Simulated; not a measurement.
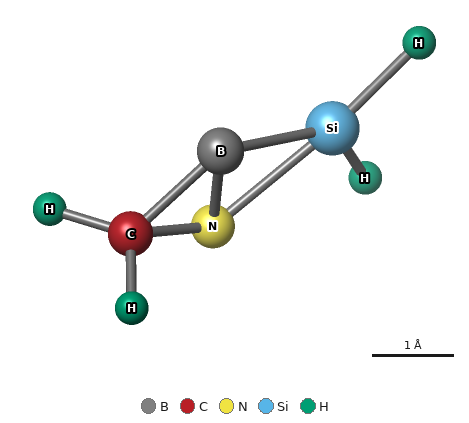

The starting structure (ball-and-stick view, seen at a tilt). Bond lengths as drawn: B–C 1.53 Å, B–N 1.50 Å, B–Si 1.85 Å, C–H 1.10 Å, C–N 1.46 Å, H–Si 1.50 to 1.53 Å and N–Si 1.92 Å.

## CH4BNSi: molecular dynamics (part 1 of 4)

System: CH4BNSi.
Method: UKS PBE0/cc-pVDZ.

It belongs to a series of runs on one base structure; here: dynamics from the highest image of the converged band.

Input
```yaml
crystal:
  periodic: [false, false, false]
  atoms:
    - { symbol: B, position_ang: [0.118417, 0.40603, -0.75578] }
    - { symbol: C, position_ang: [0.041249, 1.507191, 0.299301] }
    - { symbol: "N", position_ang: [-0.082983, 0.110932, 0.701149] }
    - { symbol: Si, position_ang: [-0.016132, -1.419942, -0.460559] }
    - { symbol: H, position_ang: [-0.869576, 2.107657, 0.411725] }
    - { symbol: H, position_ang: [0.949444, 2.014159, 0.645945] }
    - { symbol: H, position_ang: [-0.214957, -2.276137, 0.750453] }
    - { symbol: H, position_ang: [0.074536, -2.449901, -1.592235] }
magnetization:
  spin_polarized: true
basis:
  gaussian: { orbitals: cc-pVDZ }
hamiltonian:
  xc: pbe0
md:
  timestep: 0.5
  n_steps: 200
  ensemble: nve
  temperature: 100.0
  initial_velocities: maxwell_boltzmann
  seed: 7092
```

Command:
```bash
dft run input.yaml --threads 2 --pin off --max-ram 3072MiB --backend cpu --events-out ev --progress --plain --runs-dir out
```

The program's output
```
Engine: dft, x86_64-unknown-linux-gnu
Functional definition: PBE0
  parameter a = 0.25
  parameter kappa = 0.804
  parameter beta = 0.06672455060314922
  exchange = (1 - a)*pbe_x(kappa = kappa, mu = beta*pi^2/3) + a*exact_x
  correlation = pbe_c(beta = beta)
866 factors; integrals over basis functions are off by at most 3.5e-4 eV
mean field evaluation 1: about -11128.5152 eV, gradient 3.5e1 eV
mean field evaluation 2: about -11103.8674 eV, gradient 7.3e1 eV
mean field evaluation 4: about -11134.4753 eV, gradient 6.1e0 eV
mean field evaluation 8: about -11134.7028 eV, gradient 1.9e-1 eV
mean field evaluation 16: about -11134.7030 eV, gradient 4.2e-5 eV
mean field -11134.70296379 eV, -409.1927865466 hartree, gradient 4.2e-5 eV, S^2 0.000000; 1 other end points of the search recorded, 0 dependent functions left out
the calculation of the forces begins
reference -11134.70298949 eV, -409.1927874910 hartree; 18, 18 occupied and 62, 62 virtual orbitals, 866 factors
md step     0: t =     0.00 fs  T =   100.0 K  F+E_penalty+E_count = -11134.70296379 eV  E_kin = 0.077556 eV  conserved = -11134.62540779 eV  (37 SCF iters)
these checks for a lower state are left out or cut short: starts, cluster_reference, orbital_swaps, neighbouring_geometries, increment
866 factors; integrals over basis functions are off by at most 3.4e-4 eV
mean field -11134.70173780 eV, -409.1927414922 hartree, gradient 1.4e-5 eV, S^2 0.000000; 0 other end points of the search recorded, 0 dependent functions left out
the calculation of the forces begins
reference -11134.70176351 eV, -409.1927424371 hartree; 18, 18 occupied and 62, 62 virtual orbitals, 866 factors
md step     1: t =     0.50 fs  T =    98.4 K  F+E_penalty+E_count = -11134.70173780 eV  E_kin = 0.076347 eV  conserved = -11134.62539099 eV  (32 SCF iters)
[... from here on the SCF iterations and repeated set-up lines of each step are left out, up to the last step ...]
md step     2: t =     1.00 fs  T =    94.3 K  F+E_penalty+E_count = -11134.69846854 eV  E_kin = 0.073115 eV  conserved = -11134.62535326 eV  (32 SCF iters)
md step     3: t =     1.50 fs  T =    88.2 K  F+E_penalty+E_count = -11134.69374363 eV  E_kin = 0.068437 eV  conserved = -11134.62530625 eV  (32 SCF iters)
md step     4: t =     2.00 fs  T =    81.3 K  F+E_penalty+E_count = -11134.68830182 eV  E_kin = 0.063040 eV  conserved = -11134.62526230 eV  (31 SCF iters)
md step     5: t =     2.50 fs  T =    74.3 K  F+E_penalty+E_count = -11134.68283768 eV  E_kin = 0.057606 eV  conserved = -11134.62523129 eV  (32 SCF iters)
md step     6: t =     3.00 fs  T =    67.9 K  F+E_penalty+E_count = -11134.67784336 eV  E_kin = 0.052625 eV  conserved = -11134.62521875 eV  (32 SCF iters)
md step     7: t =     3.50 fs  T =    62.3 K  F+E_penalty+E_count = -11134.67351957 eV  E_kin = 0.048295 eV  conserved = -11134.62522498 eV  (32 SCF iters)
md step     8: t =     4.00 fs  T =    57.4 K  F+E_penalty+E_count = -11134.66977067 eV  E_kin = 0.044526 eV  conserved = -11134.62524516 eV  (32 SCF iters)
md step     9: t =     4.50 fs  T =    52.9 K  F+E_penalty+E_count = -11134.66628352 eV  E_kin = 0.041013 eV  conserved = -11134.62527013 eV  (32 SCF iters)
md step    10: t =     5.00 fs  T =    48.2 K  F+E_penalty+E_count = -11134.66267454 eV  E_kin = 0.037386 eV  conserved = -11134.62528818 eV  (32 SCF iters)
md step    11: t =     5.50 fs  T =    43.0 K  F+E_penalty+E_count = -11134.65867265 eV  E_kin = 0.033384 eV  conserved = -11134.62528884 eV  (32 SCF iters)
md step    12: t =     6.00 fs  T =    37.4 K  F+E_penalty+E_count = -11134.65428377 eV  E_kin = 0.029017 eV  conserved = -11134.62526632 eV  (31 SCF iters)
md step    13: t =     6.50 fs  T =    31.8 K  F+E_penalty+E_count = -11134.64987622 eV  E_kin = 0.024653 eV  conserved = -11134.62522327 eV  (32 SCF iters)
md step    14: t =     7.00 fs  T =    27.0 K  F+E_penalty+E_count = -11134.64613466 eV  E_kin = 0.020963 eV  conserved = -11134.62517143 eV  (31 SCF iters)
md step    15: t =     7.50 fs  T =    24.2 K  F+E_penalty+E_count = -11134.64387411 eV  E_kin = 0.018746 eV  conserved = -11134.62512825 eV  (31 SCF iters)
md step    16: t =     8.00 fs  T =    24.1 K  F+E_penalty+E_count = -11134.64376916 eV  E_kin = 0.018659 eV  conserved = -11134.62510978 eV  (32 SCF iters)
md step    17: t =     8.50 fs  T =    27.1 K  F+E_penalty+E_count = -11134.64610718 eV  E_kin = 0.020984 eV  conserved = -11134.62512326 eV  (32 SCF iters)
md step    18: t =     9.00 fs  T =    32.9 K  F+E_penalty+E_count = -11134.65067758 eV  E_kin = 0.025514 eV  conserved = -11134.62516357 eV  (32 SCF iters)
md step    19: t =     9.50 fs  T =    40.8 K  F+E_penalty+E_count = -11134.65685021 eV  E_kin = 0.031634 eV  conserved = -11134.62521577 eV  (32 SCF iters)
md step    20: t =    10.00 fs  T =    49.7 K  F+E_penalty+E_count = -11134.66380479 eV  E_kin = 0.038543 eV  conserved = -11134.62526217 eV  (31 SCF iters)
md step    21: t =    10.50 fs  T =    58.7 K  F+E_penalty+E_count = -11134.67080567 eV  E_kin = 0.045516 eV  conserved = -11134.62528937 eV  (32 SCF iters)
md step    22: t =    11.00 fs  T =    67.2 K  F+E_penalty+E_count = -11134.67741131 eV  E_kin = 0.052118 eV  conserved = -11134.62529296 eV  (32 SCF iters)
md step    23: t =    11.50 fs  T =    75.1 K  F+E_penalty+E_count = -11134.68355127 eV  E_kin = 0.058274 eV  conserved = -11134.62527682 eV  (38 SCF iters)
md step    24: t =    12.00 fs  T =    82.8 K  F+E_penalty+E_count = -11134.68947037 eV  E_kin = 0.064220 eV  conserved = -11134.62525014 eV  (32 SCF iters)
md step    25: t =    12.50 fs  T =    90.7 K  F+E_penalty+E_count = -11134.69558350 eV  E_kin = 0.070359 eV  conserved = -11134.62522425 eV  (32 SCF iters)
md step    26: t =    13.00 fs  T =    99.4 K  F+E_penalty+E_count = -11134.70229835 eV  E_kin = 0.077090 eV  conserved = -11134.62520885 eV  (32 SCF iters)
md step    27: t =    13.50 fs  T =   109.1 K  F+E_penalty+E_count = -11134.70986042 eV  E_kin = 0.084650 eV  conserved = -11134.62520996 eV  (31 SCF iters)
md step    28: t =    14.00 fs  T =   119.9 K  F+E_penalty+E_count = -11134.71825543 eV  E_kin = 0.093027 eV  conserved = -11134.62522883 eV  (33 SCF iters)
md step    29: t =    14.50 fs  T =   131.4 K  F+E_penalty+E_count = -11134.72718885 eV  E_kin = 0.101927 eV  conserved = -11134.62526161 eV  (31 SCF iters)
md step    30: t =    15.00 fs  T =   142.9 K  F+E_penalty+E_count = -11134.73614746 eV  E_kin = 0.110848 eV  conserved = -11134.62529993 eV  (31 SCF iters)
md step    31: t =    15.50 fs  T =   153.7 K  F+E_penalty+E_count = -11134.74453333 eV  E_kin = 0.119201 eV  conserved = -11134.62533243 eV  (31 SCF iters)
md step    32: t =    16.00 fs  T =   163.1 K  F+E_penalty+E_count = -11134.75184384 eV  E_kin = 0.126496 eV  conserved = -11134.62534759 eV  (32 SCF iters)
md step    33: t =    16.50 fs  T =   170.9 K  F+E_penalty+E_count = -11134.75785177 eV  E_kin = 0.132514 eV  conserved = -11134.62533746 eV  (32 SCF iters)
md step    34: t =    17.00 fs  T =   177.2 K  F+E_penalty+E_count = -11134.76272606 eV  E_kin = 0.137424 eV  conserved = -11134.62530171 eV  (32 SCF iters)
md step    35: t =    17.50 fs  T =   182.8 K  F+E_penalty+E_count = -11134.76703519 eV  E_kin = 0.141786 eV  conserved = -11134.62524903 eV  (32 SCF iters)
md step    36: t =    18.00 fs  T =   188.8 K  F+E_penalty+E_count = -11134.77160968 eV  E_kin = 0.146415 eV  conserved = -11134.62519512 eV  (31 SCF iters)
md step    37: t =    18.50 fs  T =   196.2 K  F+E_penalty+E_count = -11134.77729733 eV  E_kin = 0.152140 eV  conserved = -11134.62515701 eV  (32 SCF iters)
md step    38: t =    19.00 fs  T =   205.7 K  F+E_penalty+E_count = -11134.78470266 eV  E_kin = 0.159557 eV  conserved = -11134.62514542 eV  (31 SCF iters)
md step    39: t =    19.50 fs  T =   217.7 K  F+E_penalty+E_count = -11134.79402469 eV  E_kin = 0.168865 eV  conserved = -11134.62515965 eV  (31 SCF iters)
md step    40: t =    20.00 fs  T =   231.9 K  F+E_penalty+E_count = -11134.80506658 eV  E_kin = 0.179878 eV  conserved = -11134.62518848 eV  (32 SCF iters)
md step    41: t =    20.50 fs  T =   247.8 K  F+E_penalty+E_count = -11134.81740689 eV  E_kin = 0.192191 eV  conserved = -11134.62521581 eV  (31 SCF iters)
md step    42: t =    21.00 fs  T =   264.9 K  F+E_penalty+E_count = -11134.83064702 eV  E_kin = 0.205419 eV  conserved = -11134.62522783 eV  (32 SCF iters)
md step    43: t =    21.50 fs  T =   282.9 K  F+E_penalty+E_count = -11134.84462492 eV  E_kin = 0.219407 eV  conserved = -11134.62521826 eV  (33 SCF iters)
md step    44: t =    22.00 fs  T =   302.1 K  F+E_penalty+E_count = -11134.85951676 eV  E_kin = 0.234328 eV  conserved = -11134.62518910 eV  (33 SCF iters)
md step    45: t =    22.50 fs  T =   323.2 K  F+E_penalty+E_count = -11134.87580813 eV  E_kin = 0.250659 eV  conserved = -11134.62514877 eV  (31 SCF iters)
md step    46: t =    23.00 fs  T =   346.9 K  F+E_penalty+E_count = -11134.89416448 eV  E_kin = 0.269056 eV  conserved = -11134.62510826 eV  (32 SCF iters)
md step    47: t =    23.50 fs  T =   374.2 K  F+E_penalty+E_count = -11134.91525630 eV  E_kin = 0.290178 eV  conserved = -11134.62507836 eV  (35 SCF iters)
md step    48: t =    24.00 fs  T =   405.5 K  F+E_penalty+E_count = -11134.93958988 eV  E_kin = 0.314523 eV  conserved = -11134.62506660 eV  (32 SCF iters)
md step    49: t =    24.50 fs  T =   441.4 K  F+E_penalty+E_count = -11134.96738593 eV  E_kin = 0.342310 eV  conserved = -11134.62507615 eV  (31 SCF iters)
md step    50: t =    25.00 fs  T =   481.5 K  F+E_penalty+E_count = -11134.99852888 eV  E_kin = 0.373424 eV  conserved = -11134.62510521 eV  (32 SCF iters)
md step    51: t =    25.50 fs  T =   525.4 K  F+E_penalty+E_count = -11135.03259786 eV  E_kin = 0.407451 eV  conserved = -11134.62514708 eV  (38 SCF iters)
md step    52: t =    26.00 fs  T =   572.2 K  F+E_penalty+E_count = -11135.06897555 eV  E_kin = 0.443784 eV  conserved = -11134.62519159 eV  (38 SCF iters)
md step    53: t =    26.50 fs  T =   621.2 K  F+E_penalty+E_count = -11135.10701321 eV  E_kin = 0.481786 eV  conserved = -11134.62522719 eV  (38 SCF iters)
md step    54: t =    27.00 fs  T =   671.7 K  F+E_penalty+E_count = -11135.14621245 eV  E_kin = 0.520968 eV  conserved = -11134.62524467 eV  (38 SCF iters)
md step    55: t =    27.50 fs  T =   723.5 K  F+E_penalty+E_count = -11135.18636611 eV  E_kin = 0.561125 eV  conserved = -11134.62524144 eV  (37 SCF iters)
md step    56: t =    28.00 fs  T =   776.7 K  F+E_penalty+E_count = -11135.22759820 eV  E_kin = 0.602375 eV  conserved = -11134.62522338 eV  (38 SCF iters)
md step    57: t =    28.50 fs  T =   831.7 K  F+E_penalty+E_count = -11135.27027053 eV  E_kin = 0.645067 eV  conserved = -11134.62520391 eV  (37 SCF iters)
md step    58: t =    29.00 fs  T =   889.1 K  F+E_penalty+E_count = -11135.31477508 eV  E_kin = 0.689576 eV  conserved = -11134.62519885 eV  (38 SCF iters)
md step    59: t =    29.50 fs  T =   949.1 K  F+E_penalty+E_count = -11135.36129100 eV  E_kin = 0.736072 eV  conserved = -11134.62521930 eV  (38 SCF iters)
md step    60: t =    30.00 fs  T =  1011.3 K  F+E_penalty+E_count = -11135.40961449 eV  E_kin = 0.784348 eV  conserved = -11134.62526646 eV  (37 SCF iters)
md step    61: t =    30.50 fs  T =  1075.1 K  F+E_penalty+E_count = -11135.45914065 eV  E_kin = 0.833810 eV  conserved = -11134.62533069 eV  (37 SCF iters)
md step    62: t =    31.00 fs  T =  1139.3 K  F+E_penalty+E_count = -11135.50900560 eV  E_kin = 0.883608 eV  conserved = -11134.62539732 eV  (37 SCF iters)
md step    63: t =    31.50 fs  T =  1202.8 K  F+E_penalty+E_count = -11135.55831460 eV  E_kin = 0.932862 eV  conserved = -11134.62545232 eV  (37 SCF iters)
md step    64: t =    32.00 fs  T =  1264.7 K  F+E_penalty+E_count = -11135.60635757 eV  E_kin = 0.980870 eV  conserved = -11134.62548804 eV  (37 SCF iters)
md step    65: t =    32.50 fs  T =  1324.5 K  F+E_penalty+E_count = -11135.65272907 eV  E_kin = 1.027224 eV  conserved = -11134.62550495 eV  (37 SCF iters)
md step    66: t =    33.00 fs  T =  1382.0 K  F+E_penalty+E_count = -11135.69732520 eV  E_kin = 1.071816 eV  conserved = -11134.62550949 eV  (37 SCF iters)
md step    67: t =    33.50 fs  T =  1437.3 K  F+E_penalty+E_count = -11135.74024072 eV  E_kin = 1.114729 eV  conserved = -11134.62551161 eV  (31 SCF iters)
md step    68: t =    34.00 fs  T =  1490.7 K  F+E_penalty+E_count = -11135.78161213 eV  E_kin = 1.156091 eV  conserved = -11134.62552132 eV  (36 SCF iters)
md step    69: t =    34.50 fs  T =  1542.0 K  F+E_penalty+E_count = -11135.82145757 eV  E_kin = 1.195912 eV  conserved = -11134.62554601 eV  (36 SCF iters)
md step    70: t =    35.00 fs  T =  1591.1 K  F+E_penalty+E_count = -11135.85955395 eV  E_kin = 1.233965 eV  conserved = -11134.62558944 eV  (35 SCF iters)
md step    71: t =    35.50 fs  T =  1637.2 K  F+E_penalty+E_count = -11135.89537592 eV  E_kin = 1.269725 eV  conserved = -11134.62565053 eV  (36 SCF iters)
md step    72: t =    36.00 fs  T =  1679.3 K  F+E_penalty+E_count = -11135.92811189 eV  E_kin = 1.302389 eV  conserved = -11134.62572332 eV  (35 SCF iters)
md step    73: t =    36.50 fs  T =  1716.1 K  F+E_penalty+E_count = -11135.95675799 eV  E_kin = 1.330960 eV  conserved = -11134.62579787 eV  (35 SCF iters)
md step    74: t =    37.00 fs  T =  1746.4 K  F+E_penalty+E_count = -11135.98027491 eV  E_kin = 1.354413 eV  conserved = -11134.62586234 eV  (35 SCF iters)
md step    75: t =    37.50 fs  T =  1768.9 K  F+E_penalty+E_count = -11135.99777295 eV  E_kin = 1.371867 eV  conserved = -11134.62590625 eV  (35 SCF iters)
md step    76: t =    38.00 fs  T =  1782.9 K  F+E_penalty+E_count = -11136.00867350 eV  E_kin = 1.382749 eV  conserved = -11134.62592406 eV  (35 SCF iters)
md step    77: t =    38.50 fs  T =  1788.2 K  F+E_penalty+E_count = -11136.01278974 eV  E_kin = 1.386871 eV  conserved = -11134.62591842 eV  (35 SCF iters)
md step    78: t =    39.00 fs  T =  1785.0 K  F+E_penalty+E_count = -11136.01028430 eV  E_kin = 1.384385 eV  conserved = -11134.62589949 eV  (35 SCF iters)
md step    79: t =    39.50 fs  T =  1773.7 K  F+E_penalty+E_count = -11136.00150938 eV  E_kin = 1.375628 eV  conserved = -11134.62588117 eV  (36 SCF iters)
md step    80: t =    40.00 fs  T =  1754.8 K  F+E_penalty+E_count = -11135.98679198 eV  E_kin = 1.360917 eV  conserved = -11134.62587464 eV  (37 SCF iters)
md step    81: t =    40.50 fs  T =  1728.3 K  F+E_penalty+E_count = -11135.96626381 eV  E_kin = 1.340381 eV  conserved = -11134.62588270 eV  (36 SCF iters)
md step    82: t =    41.00 fs  T =  1694.2 K  F+E_penalty+E_count = -11135.93982001 eV  E_kin = 1.313922 eV  conserved = -11134.62589830 eV  (37 SCF iters)
md step    83: t =    41.50 fs  T =  1652.1 K  F+E_penalty+E_count = -11135.90722739 eV  E_kin = 1.281319 eV  conserved = -11134.62590813 eV  (36 SCF iters)
md step    84: t =    42.00 fs  T =  1602.0 K  F+E_penalty+E_count = -11135.86832880 eV  E_kin = 1.242430 eV  conserved = -11134.62589902 eV  (37 SCF iters)
md step    85: t =    42.50 fs  T =  1543.9 K  F+E_penalty+E_count = -11135.82325067 eV  E_kin = 1.197388 eV  conserved = -11134.62586302 eV  (32 SCF iters)
md step    86: t =    43.00 fs  T =  1478.6 K  F+E_penalty+E_count = -11135.77253292 eV  E_kin = 1.146734 eV  conserved = -11134.62579918 eV  (37 SCF iters)
md step    87: t =    43.50 fs  T =  1407.3 K  F+E_penalty+E_count = -11135.71714684 eV  E_kin = 1.091434 eV  conserved = -11134.62571296 eV  (37 SCF iters)
md step    88: t =    44.00 fs  T =  1331.7 K  F+E_penalty+E_count = -11135.65841190 eV  E_kin = 1.032798 eV  conserved = -11134.62561393 eV  (36 SCF iters)
md step    89: t =    44.50 fs  T =  1253.7 K  F+E_penalty+E_count = -11135.59784772 eV  E_kin = 0.972335 eV  conserved = -11134.62551264 eV  (37 SCF iters)
md step    90: t =    45.00 fs  T =  1175.4 K  F+E_penalty+E_count = -11135.53700544 eV  E_kin = 0.911587 eV  conserved = -11134.62541891 eV  (37 SCF iters)
md step    91: t =    45.50 fs  T =  1098.5 K  F+E_penalty+E_count = -11135.47731388 eV  E_kin = 0.851974 eV  conserved = -11134.62533958 eV  (37 SCF iters)
md step    92: t =    46.00 fs  T =  1024.7 K  F+E_penalty+E_count = -11135.41996966 eV  E_kin = 0.794692 eV  conserved = -11134.62527803 eV  (37 SCF iters)
md step    93: t =    46.50 fs  T =   955.0 K  F+E_penalty+E_count = -11135.36588566 eV  E_kin = 0.740652 eV  conserved = -11134.62523348 eV  (37 SCF iters)
md step    94: t =    47.00 fs  T =   890.3 K  F+E_penalty+E_count = -11135.31570482 eV  E_kin = 0.690503 eV  conserved = -11134.62520144 eV  (37 SCF iters)
md step    95: t =    47.50 fs  T =   831.3 K  F+E_penalty+E_count = -11135.26987298 eV  E_kin = 0.644698 eV  conserved = -11134.62517510 eV  (38 SCF iters)
md step    96: t =    48.00 fs  T =   778.3 K  F+E_penalty+E_count = -11135.22874748 eV  E_kin = 0.603600 eV  conserved = -11134.62514777 eV  (38 SCF iters)
md step    97: t =    48.50 fs  T =   731.8 K  F+E_penalty+E_count = -11135.19270047 eV  E_kin = 0.567584 eV  conserved = -11134.62511638 eV  (37 SCF iters)
md step    98: t =    49.00 fs  T =   692.5 K  F+E_penalty+E_count = -11135.16216477 eV  E_kin = 0.537081 eV  conserved = -11134.62508421 eV  (37 SCF iters)
md step    99: t =    49.50 fs  T =   660.8 K  F+E_penalty+E_count = -11135.13758303 eV  E_kin = 0.512522 eV  conserved = -11134.62506057 eV  (37 SCF iters)
md step   100: t =    50.00 fs  T =   637.2 K  F+E_penalty+E_count = -11135.11926131 eV  E_kin = 0.494203 eV  conserved = -11134.62505831 eV  (38 SCF iters)
md step   101: t =    50.50 fs  T =   621.6 K  F+E_penalty+E_count = -11135.10717565 eV  E_kin = 0.482088 eV  conserved = -11134.62508738 eV  (38 SCF iters)
md step   102: t =    51.00 fs  T =   613.3 K  F+E_penalty+E_count = -11135.10082040 eV  E_kin = 0.475670 eV  conserved = -11134.62515032 eV  (38 SCF iters)
md step   103: t =    51.50 fs  T =   611.1 K  F+E_penalty+E_count = -11135.09917443 eV  E_kin = 0.473935 eV  conserved = -11134.62523969 eV  (39 SCF iters)
md step   104: t =    52.00 fs  T =   613.1 K  F+E_penalty+E_count = -11135.10081414 eV  E_kin = 0.475473 eV  conserved = -11134.62534138 eV  (37 SCF iters)
md step   105: t =    52.50 fs  T =   617.2 K  F+E_penalty+E_count = -11135.10413114 eV  E_kin = 0.478691 eV  conserved = -11134.62543983 eV  (31 SCF iters)
md step   106: t =    53.00 fs  T =   621.6 K  F+E_penalty+E_count = -11135.10757467 eV  E_kin = 0.482052 eV  conserved = -11134.62552310 eV  (31 SCF iters)
```

Run time: the PBE0/cc-pVDZ dynamics run behind this (8 atoms in its input) took 6.6 min on 2 threads of Intel Xeon at 2.8 GHz (Skylake/Cascade Lake), with a peak memory of 0.23 GiB. The host was shared, so the time is rough. The program was a development build.
